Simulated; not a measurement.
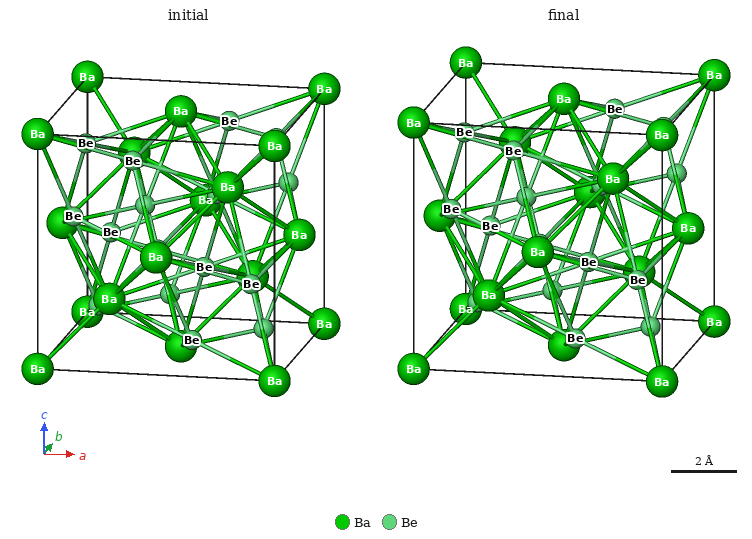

The structure of solid BaBe2 (built on the cubic Laves (C15)_227 type) (coarse preliminary run) before (left) and after (right) a relaxation, at one scale.

A ball-and-stick model of the conventional cell (4 times the calculation's cell), seen slightly off an axis. Lengths and directions refer to the drawn axes.

Case: cubic Laves (C15) type (Fd-3m, No. 227).

Level of theory: DFT PBE, scalar-relativistic, plane waves, PAW. Set-up: plane-wave cutoff 420 eV; k-point mesh 4 × 4 × 4; occupations gaussian; smearing width 0.1 eV; no spin polarisation; cell and atoms relaxed; force threshold 0.04 eV/Å; at most 70 steps.

Describe what moved and what it gained.

Answer. The atoms keep their places relative to the cell (all moves are under 0.005 Å). The volume changes by +15.3 %, with a = b = c 7.526 → 7.893 Å (+4.9 %). Among the contacts that change: Ba–Ba 3.259 → 3.418 Å, Ba–Be 3.120 → 3.272 Å. The space group stays Fd-3m (No. 227). After 1 accepted move (2 points after the start) the energy has fallen by 59.8 meV per atom. All forces vanish by symmetry, so only the cell relaxes. Pressure: 7.54 GPa at the start and 0.21 GPa at the end. The SCF was repeated once at an unchanged geometry on a basis and grid sized afresh for the cell, which shifted the energy by 0.3 meV per atom at most.

The PBE cell relaxation behind this (6 atoms in its input) took 2.7 s (wall time) on one thread of Intel Xeon 6975P-C (Granite Rapids), with a peak memory of 0.43 GiB. Command: `dft run input.yaml --threads 1 --pin off --max-ram 2560MiB --backend cpu --events-out ev --progress --plain --runs-dir out`. The host was shared, and the program was a development build.
